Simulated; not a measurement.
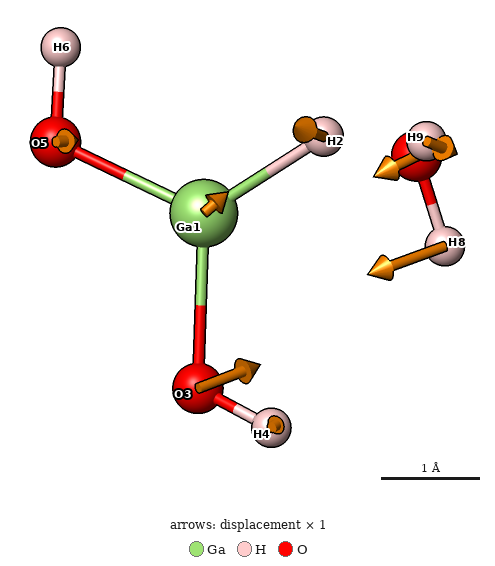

This is a relaxation of GaH5O3. The starting structure is drawn; orange arrows show the displacements, at their true length. The two geometries are superimposed by the best rigid fit.

The picture is a ball-and-stick view, seen at a tilt.

The run was meant to prepare an end point of a later path (reaction) calculation, from a guessed geometry; whether the relaxed structure still is that end point isn't judged here.

Level of theory: RKS PBE-D4/def2-SVP.

The input:
```yaml
crystal:
  periodic: [false, false, false]
  atoms:
    - { symbol: Ga, position_ang: [-0.104793, -0.425729, -0.080157] }
    - { symbol: H, position_ang: [-0.100308, -0.525743, 1.491598] }
    - { symbol: O, position_ang: [1.411895, -0.342491, -1.049942] }
    - { symbol: H, position_ang: [2.204439, -0.476256, -0.499469] }
    - { symbol: O, position_ang: [-1.559415, -0.464973, -1.129209] }
    - { symbol: H, position_ang: [-2.382119, -0.445297, -0.607844] }
    - { symbol: O, position_ang: [-0.026529, 2.169575, 1.377002] }
    - { symbol: H, position_ang: [0.885064, 2.404216, 1.113313] }
    - { symbol: H, position_ang: [0.095265, 1.298697, 1.839608] }
basis:
  gaussian: { orbitals: def2-SVP }
hamiltonian:
  xc: pbe
  dispersion: d4
relax:
  f_tol: 0.03
  max_steps: 50
```

Command:
```bash
dft run input.yaml --threads 2 --pin off --max-ram 3072MiB --backend cpu --events-out ev --progress --plain --runs-dir out
```

Question: Describe the change and its energy.

Answer: Over 14 accepted moves (15 points after the start) the energy falls by 13.6 kcal/mol. Largest force component: 0.74 eV/Å at the start, 0.028 eV/Å at the end. The line search rejected the trial step at point 9 of the run, counted from 0. The largest move after the best rigid fit is that of H8, 0.98 Å. By element the largest moves are H 0.98 Å, O 0.84 Å, Ga 0.36 Å. Near-neighbour distances that change, for instance: Ga1–H8 3.227 → 2.223 Å, Ga1–O7 2.977 → 2.170 Å, Ga1–O3 1.802 → 1.863 Å, O7–H8 0.978 → 1.010 Å. New bonds form, among them: Ga1–O7 (2.98 → 2.17 Å). Bond angles that change, for instance: Ga1–O3–H4 112.0° → 115.5°, O3–Ga1–O5 111.6° → 109.1°, H8–O7–H9 102.8° → 104.9°. Among other motions, groups turn about Ga1–O3 by about 30°.

Run time: a run of the PBE-D4/def2-SVP relaxation behind this (9 atoms in its input) needed 28 s of wall time on 2 threads of Arm Neoverse V1, with a peak memory of 0.14 GiB. The host was shared, so the time is rough. The program was a development build.
